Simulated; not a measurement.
# Simulated STM of Pb(111)-(2x2)-C, fcc site, part 2 of 3

What would an STM show on Pb(111)-(2x2)-C, fcc site at several biases?

Plane-wave DFT, PBE-D3(BJ), built-in PAW (the session's first sound run).

So far, work function, upper face (eV): step 2 (relaxation) 4.59.

## 3. Images and spectra

This step: plane-wave DFT, PBE-D3(BJ), built-in PAW; Tersoff-Hamann images.

In the Tersoff-Hamann model the current follows the density of the states between the Fermi level and the bias, at the tip's place. That density is a faint tail, so the mesh is dense, empty bands are added and converged tightly, and narrow windows give the spectrum.

The input, input.yaml:

```yaml
crystal:
  lattice:
    - [7.0003571337, 0.0, 0.0]
    - [3.5001785669, 6.0624871134, 0.0]
    - [0.0, 0.0, 26.5943306831]
  atoms:
    - { symbol: Pb, position: [0.0, 0.0, 0.3196169929] }
    - { symbol: Pb, position: [0.0, 0.5, 0.3196169929] }
    - { symbol: Pb, position: [0.5, 0.0, 0.3196169929] }
    - { symbol: Pb, position: [0.5, 0.5, 0.3196169929] }
    - { symbol: Pb, position: [0.1666666667, 0.1666666667, 0.4270791383] }
    - { symbol: Pb, position: [0.1666666667, 0.6666666667, 0.4270791383] }
    - { symbol: Pb, position: [0.6666666667, 0.1666666667, 0.4270791383] }
    - { symbol: Pb, position: [0.6666666667, 0.6666666667, 0.4270791383] }
    - { symbol: Pb, position: [0.3352028232, 0.3352028232, 0.5363608021] }
    - { symbol: Pb, position: [0.3352028232, 0.8295943537, 0.5363608021] }
    - { symbol: Pb, position: [0.8295943537, 0.3352028232, 0.5363608021] }
    - { symbol: Pb, position: [0.8333333333, 0.8333333333, 0.5323511955] }
    - { symbol: Pb, position: [0.0001786924, 0.0001786924, 0.6475704855] }
    - { symbol: Pb, position: [0.0001786924, 0.4996426151, 0.6475704855] }
    - { symbol: Pb, position: [0.4996426151, 0.0001786924, 0.6475704855] }
    - { symbol: Pb, position: [0.5, 0.5, 0.6385143355] }
    - { symbol: C, position: [0.1666666667, 0.1666666667, 0.6863760756] }
kpoints:
  mp_grid: { grid: [12, 12, 1] }
hamiltonian:
  xc: pbe
  dispersion: d3bj
scf:
  occupations: { method: fermi_dirac, width: 0.05 }
  convergence: { dr2_threshold: 1.0e-09 }
  n_extra_bands: 33
efield:
  axis: 3
  dipole_correction: true
  ramp_position: 0.97
  ramp_width: 0.06
output:
  band_densities:
    - { e_range: [-0.3, 0] }
    - { e_range: [-1.0, 0] }
    - { e_range: [-2.0, 0] }
    - { e_range: [0, 0.3] }
    - { e_range: [0, 1.0] }
    - { e_range: [0, 2.0] }
    - { e_range: [-2.0, -1.8] }
    - { e_range: [-1.8, -1.6] }
    - { e_range: [-1.6, -1.4] }
    - { e_range: [-1.4, -1.2] }
    - { e_range: [-1.2, -1.0] }
    - { e_range: [-1.0, -0.8] }
    - { e_range: [-0.8, -0.6] }
    - { e_range: [-0.6, -0.4] }
    - { e_range: [-0.4, -0.2] }
    - { e_range: [-0.2, 0.0] }
    - { e_range: [0.0, 0.2] }
    - { e_range: [0.2, 0.4] }
    - { e_range: [0.4, 0.6] }
    - { e_range: [0.6, 0.8] }
    - { e_range: [0.8, 1.0] }
    - { e_range: [1.0, 1.2] }
    - { e_range: [1.2, 1.4] }
    - { e_range: [1.4, 1.6] }
    - { e_range: [1.6, 1.8] }
    - { e_range: [1.8, 2.0] }
  band_residual_tolerance: 0.0001
  dos: { projected: true, e_range: [-5, 4] }
  write_potential: true
  write_density: true
  volumetric_format: npy
```

Started as:

```
dft run input.yaml --threads 4 --pin off --max-ram 12288MiB --backend cpu --events-out ev --progress --plain --runs-dir out
```

Numbers of over 12 decimals in the logs are rounded to 6 here.

What it wrote:

```text
[...]
Crystal: 17 atoms, lattice volume = 1128.652 Å³
Basis set: ecut = 420 eV, 22019 PW (Γ)
Bands: 147, of which v1, the nominal top of the filled ones, is band 114 counted from 1 (113 counted from 0)
Symmetry: 6 space group operations
[...]
k-points: 19 of 144 (time reversal used)
[...]
SCF iter   1: F=—  HF=-190753.268547 eV  |F-HF|=—  |Δ(HF+E_count)|=         —  Δρ=2.62e-3  dr2=8.07e-1  ethr=1.77e-3  p=-0.182 e·Å  D=-2.91e-2 V/Å  ΔV_dip=0.77 eV  dr2_dipole=3.71e-1  V_vac-E_F(+/−)=4.55/3.77 eV  ⟨swp⟩=7.6  Hψ=11717  notcnv=0  defer=208
[...]
SCF iter   9: F=-190753.241544 eV  HF=-190753.241544 eV  |F-HF|=3.49e-10  |Δ(HF+E_count)|=   5.15e-9  Δρ=1.93e-7  dr2=6.07e-10  ethr=1.00e-12  p=-0.171 e·Å  D=-2.74e-2 V/Å  ΔV_dip=0.73 eV  dr2_dipole=6.25e-12  V_vac-E_F(+/−)=4.60/3.87 eV  ⟨swp⟩=19.3  Hψ=19211  notcnv=0
SCF 1 converged in 9 iterations: F = -190753.241544 eV  dr2 = 6.07e-10
[...]
WARN: The output density's exchange-correlation potential varies sharply where the density is thin. Do not read a vacuum level from v_tot or v_xc, or from such a field of the output density. On a cell that repeats whose density bears no net charge and no dipole along the vacuum's axis use v_es (v_loc + v_h of the components); under efield.dipole_correction with no amplitude use v_es + v_field, which holds any externa [...]
SCF converged after 9 iterations
Free energy (F): -190753.241544 eV
[...]
Internal energy: -190753.165370 eV  (E = F + TS)
E sigma→0 (E₀):  -190753.203457 eV
Entropy (-TS):   -0.076175 eV (-4.481 meV/atom)
Fermi energy:    2.360972 eV
Dipole field:    D = -0.027363 V/Å  (p = -0.170669 e·Å, saw-weighted, corrected)
Work function:   Φ+ = 4.5958 eV   Φ− = 3.8682 eV
[...]
--- Band table (eV; the first three rows and the last of 19) ---
  k-point 0: bands = [... 110 lower, 1.6169, 1.9479, 1.9479, 3.1791, 3.3024, 3.4338, 3.4338, 3.7826, ... 29 higher]
  k-point 1: bands = [... 110 lower, 1.5253, 1.9319, 2.0000, 2.9197, 3.2305, 3.3630, 3.5550, 3.7878, ... 29 higher]
  k-point 2: bands = [... 110 lower, 1.3888, 1.8846, 2.0627, 2.5444, 3.0339, 3.1941, 3.6784, 3.8027, ... 29 higher]
  k-point 18: bands = [... 110 lower, 1.9992, 2.0517, 2.3753, 2.4208, 2.5184, 2.6596, 2.6629, 2.9641, ... 29 higher]
--- Band densities, each state counted as filled ---
  window                                       electrons  max residual (eV)  cut levels
  e_range: [-0.3, 0]                            2.875000             2.8e-6           0
  e_range: [-1, 0]                             10.583333             2.8e-6           0
  e_range: [-2, 0]                             20.597222             2.8e-6           0
  e_range: [0, 0.3]                             2.194444             4.4e-5           0
  e_range: [0, 1]                               8.305556             4.9e-5           0
  e_range: [0, 2]                              20.680556             4.9e-5           0
  e_range: [-2, -1.8]                           2.736111             5.5e-7           0
  e_range: [-1.8, -1.6]                         2.305556             5.5e-7           0
  e_range: [-1.6, -1.4]                         1.652778             5.3e-7           0
  e_range: [-1.4, -1.2]                         1.750000             6.1e-7           0
  e_range: [-1.2, -1]                           1.569444             5.6e-7           0
  e_range: [-1, -0.8]                           1.763889             5.4e-7           0
  e_range: [-0.8, -0.6]                         1.916667             6.2e-7           0
  e_range: [-0.6, -0.4]                         2.555556             1.1e-6           0
  e_range: [-0.4, -0.2]                         2.180556             2.4e-6           0
  e_range: [-0.2, 0]                            2.166667             2.8e-6           0
  e_range: [0, 0.2]                             1.958333             4.3e-5           0
  e_range: [0.2, 0.4]                           1.180556             4.9e-5           0
  e_range: [0.4, 0.6]                           1.458333             4.9e-5           0
  e_range: [0.6, 0.8]                           1.833333             3.5e-5           0
  e_range: [0.8, 1]                             1.875000             2.9e-5           0
  e_range: [1, 1.2]                             2.597222             3.1e-5           0
  e_range: [1.2, 1.4]                           2.236111             2.5e-5           0
  e_range: [1.4, 1.6]                           2.347222             3.4e-5           0
  e_range: [1.6, 1.8]                           2.694444             3.0e-5           0
  e_range: [1.8, 2]                             2.500000             3.3e-5           0
```

Run time: 2.8 min. Hardware: 4 threads of Arm Neoverse V1, shared host; peak memory 5.1 GiB; 11 min of CPU time.

Numbers from this step:

```
energy at zero smearing        : -190753.2035 eV
work function, upper face      : 4.596 eV
work function, lower face      : 3.868 eV
dipole along the normal        : -0.1707 e·Å
decay constant at -0.3 V       : 1.214 Å⁻¹
decay constant at -1 V         : 1.249 Å⁻¹
decay constant at -2 V         : 1.271 Å⁻¹
decay constant at +0.3 V       : 1.210 Å⁻¹
decay constant at +1 V         : 1.125 Å⁻¹
decay constant at +2 V         : 1.021 Å⁻¹
step between the vacuum levels : 0.7277 eV
```

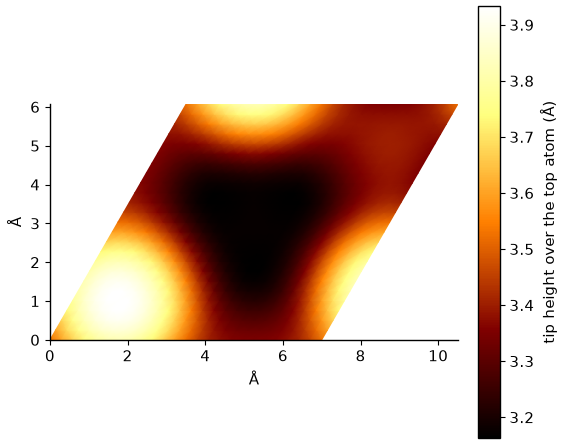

Tip height over the top atom over a1 and a2. Constant current at the density 2.254e-06 e/Å^3, sample bias +0.3 V. The cell is repeated, with its origin at the lower left corner.

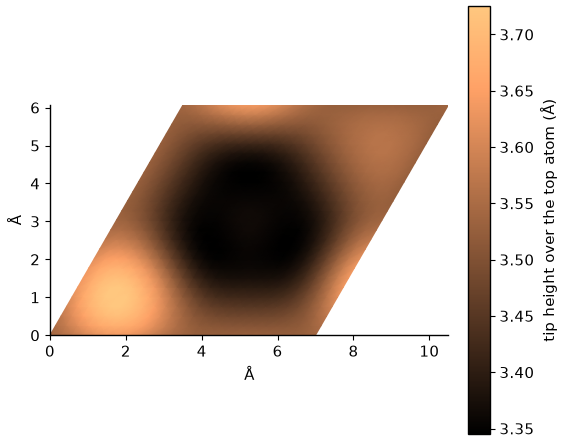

Tip height over the top atom over a1 and a2. Constant current at the density 1.245e-05 e/Å^3, sample bias +1 V. The cell is repeated, with its origin at the lower left corner.

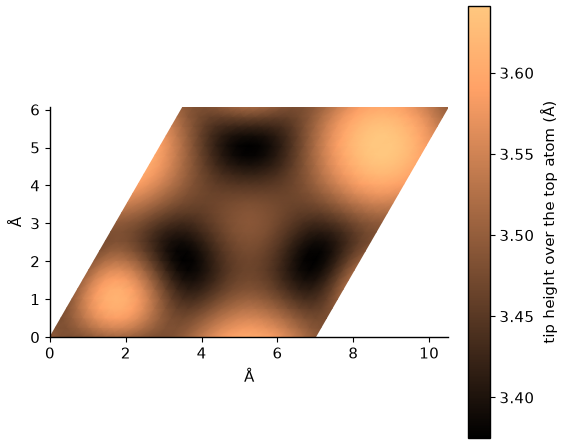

Tip height over the top atom over a1 and a2. Constant current at the density 5.864e-05 e/Å^3, sample bias +2 V. The cell is repeated, with its origin at the lower left corner.

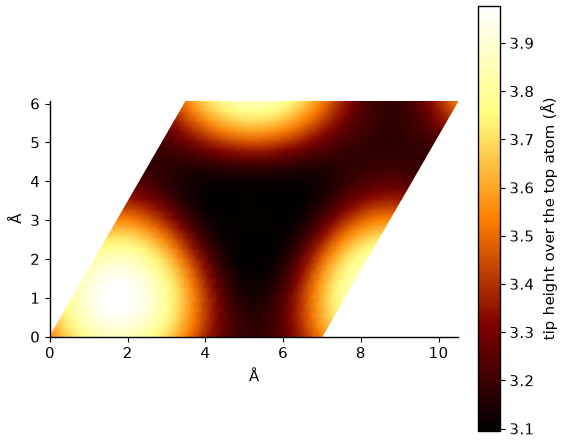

Tip height over the top atom over a1 and a2. Constant current at the density 1.630e-05 e/Å^3, sample bias -1 V. The cell is repeated, with its origin at the lower left corner.

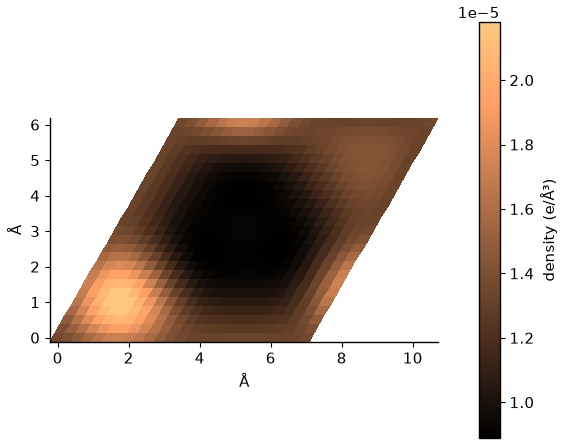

Density over a1 and a2. Constant height 3.5 Å over the top atom, sample bias +1 V. The cell is repeated, with its origin at the lower left corner.

The local density of states 4 A over the top atom by energy, zero at the Fermi level; values in e/(Å³ eV):

| energy (eV) | mean over the cell | over C (atom 17) | over Pb (atom 13) |
| --- | --- | --- | --- |
| -1.90 | 2.5e-6 | 7.1e-6 | 2.9e-6 |
| -1.70 | 1.3e-6 | 3.4e-6 | 1.6e-6 |
| -1.50 | 1.2e-6 | 3.5e-6 | 1.4e-6 |
| -1.30 | 3.6e-6 | 9.6e-6 | 4.4e-6 |
| -1.10 | 3.1e-6 | 7.8e-6 | 3.8e-6 |
| -0.90 | 3.6e-6 | 6.5e-6 | 3.6e-6 |
| -0.70 | 2.1e-6 | 3.7e-6 | 2.5e-6 |
| -0.50 | 2.6e-6 | 4.3e-6 | 3.3e-6 |
| -0.30 | 7.5e-6 | 2.9e-5 | 8.7e-6 |
| -0.10 | 7.6e-6 | 3.5e-5 | 8.3e-6 |
| 0.10 | 3.0e-6 | 8.6e-6 | 3.3e-6 |
| 0.30 | 1.4e-6 | 5.1e-6 | 1.7e-6 |
| 0.50 | 2.4e-6 | 3.2e-6 | 2.8e-6 |
| 0.70 | 4.1e-6 | 5.3e-6 | 4.4e-6 |
| 0.90 | 9.2e-6 | 9.9e-6 | 9.7e-6 |
| 1.10 | 1.4e-5 | 1.3e-5 | 1.4e-5 |
| 1.30 | 1.3e-5 | 1.5e-5 | 1.3e-5 |
| 1.50 | 2.3e-5 | 1.1e-5 | 1.9e-5 |
| 1.70 | 1.4e-5 | 2.0e-5 | 1.4e-5 |
| 1.90 | 2.1e-5 | 2.8e-5 | 2.2e-5 |

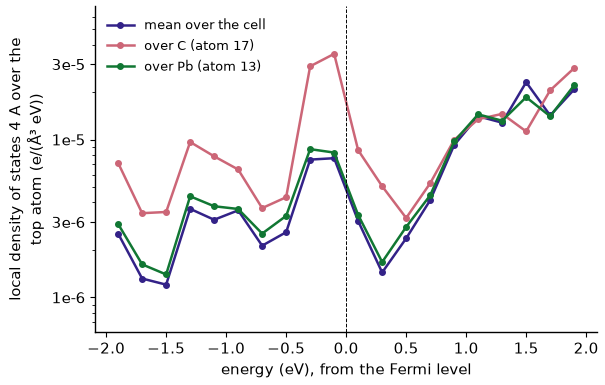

Local density of states 4 A over the top atom against energy.

States from 0 to 1 eV. Table of planar mean of the window's density by height over the top atom:

```csv
height over the top atom (Å),planar mean of the window's density (e/Å³)
1.50,0.00106
1.75,6.1e-4
2.00,3.5e-4
2.25,2.0e-4
2.50,1.2e-4
2.75,6.7e-5
3.00,3.8e-5
3.25,2.2e-5
3.50,1.2e-5
3.75,7.1e-6
4.00,4.0e-6
4.25,2.3e-6
4.50,1.3e-6
4.75,7.5e-7
5.00,4.3e-7
5.25,2.4e-7
5.50,1.4e-7
5.75,8.1e-8
6.00,4.7e-8
6.25,2.8e-8
6.50,1.6e-8
6.75,1.0e-8
```

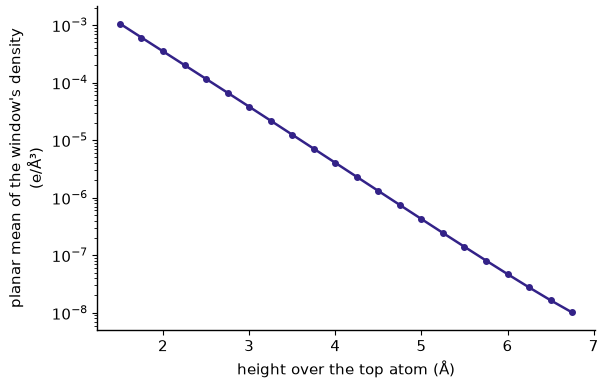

Planar mean of the window's density against height over the top atom.

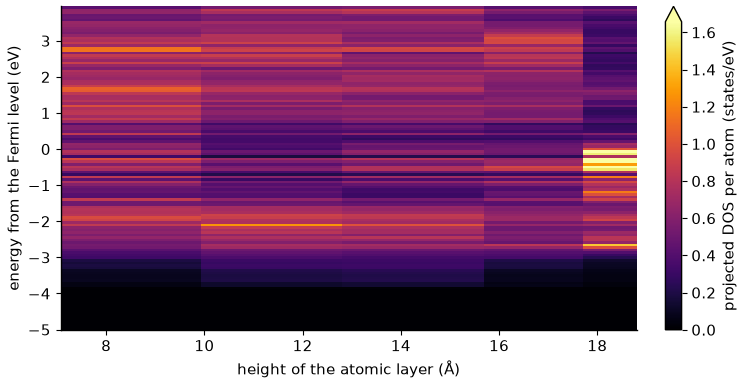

Projected DOS per atom over height of the atomic layer and energy from the Fermi level. Layers: Pb4 Pb4 Pb4 Pb4 C from below.

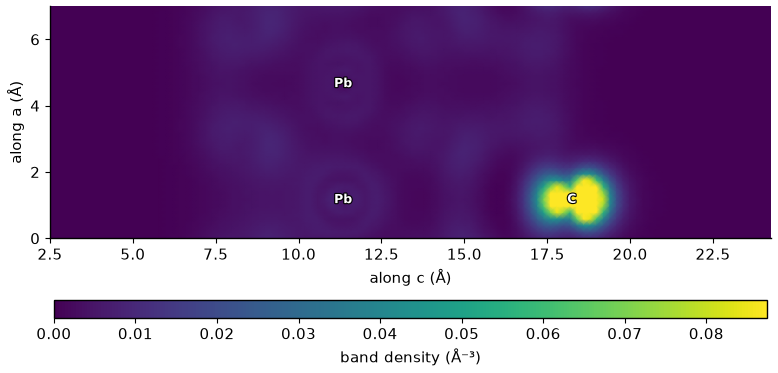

Band density in the ca plane at fractional y = 0.167, with atoms of Pb and C within 0.2 Å of it. The far vacuum is left out of the map.

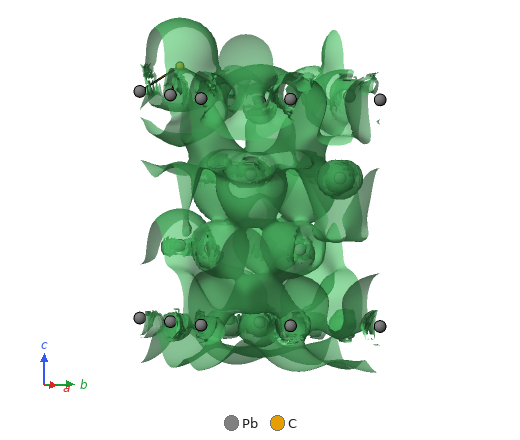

Surface of band density = 0.0044 Å⁻³, which holds about 70 % of the integral of its size. Bonds to atoms that aren't drawn are left out.

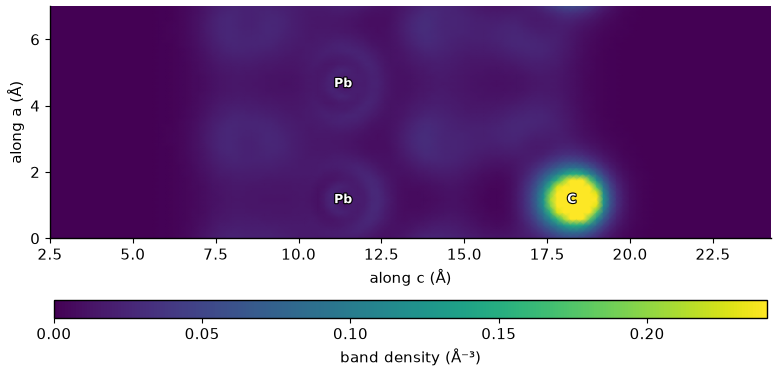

Band density in the ca plane at fractional y = 0.167, with atoms of Pb and C within 0.2 Å of it. The far vacuum is left out of the map.

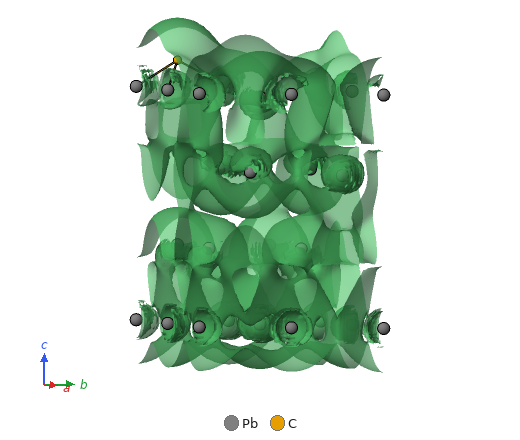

Surface of band density = 0.016 Å⁻³, which holds about 70 % of the integral of its size. Bonds to atoms that aren't drawn are left out.

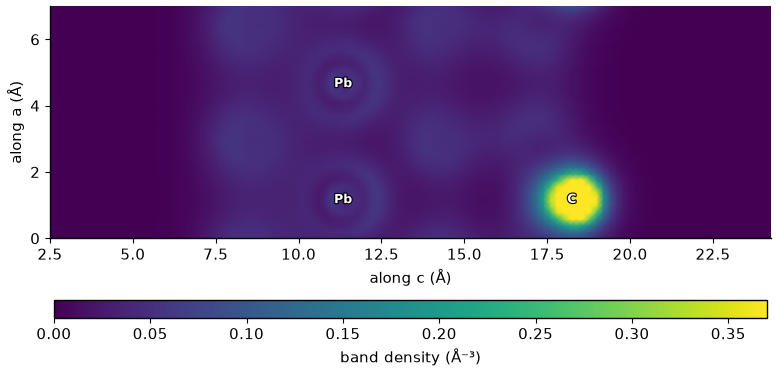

Band density in the ca plane at fractional y = 0.167, with atoms of Pb and C within 0.2 Å of it. The far vacuum is left out of the map.

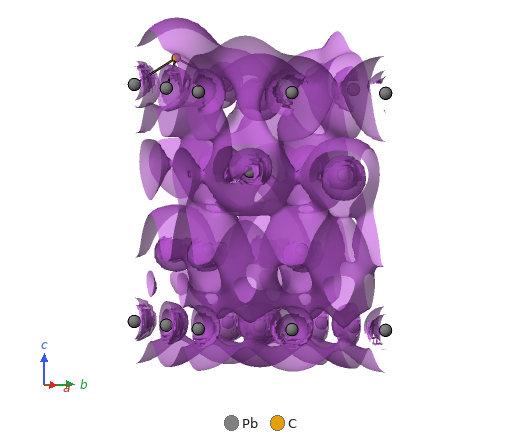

Surface of band density = 0.034 Å⁻³, which holds about 70 % of the integral of its size. Bonds to atoms that aren't drawn are left out.

By hand: a state at energy E under a flat barrier decays with κ = 0.512 √(barrier in eV) Å⁻¹. For the window at +0.3 V the mean barrier is 4.60 − (+0.15) = 4.45 eV, so κ = 1.08 Å⁻¹ for states at the zone centre; the fit gives 1.21 Å⁻¹. It is larger, as for states with momentum along the surface, which decay faster.

Over the biases and setpoints the corrugation runs from 0.27 to 1.6 Å.

(Part 2 of 3 ends here.)

[Logs are printed without paths, hosts, clocks, repeated set-up lines and the standing remarks that a program may print on its own settings, such as how far it seeks lower states.]

[Hosts, paths, dates, database ids (printed as entryN), source tags and the programs' standing remarks are cut or masked in the printed files.]
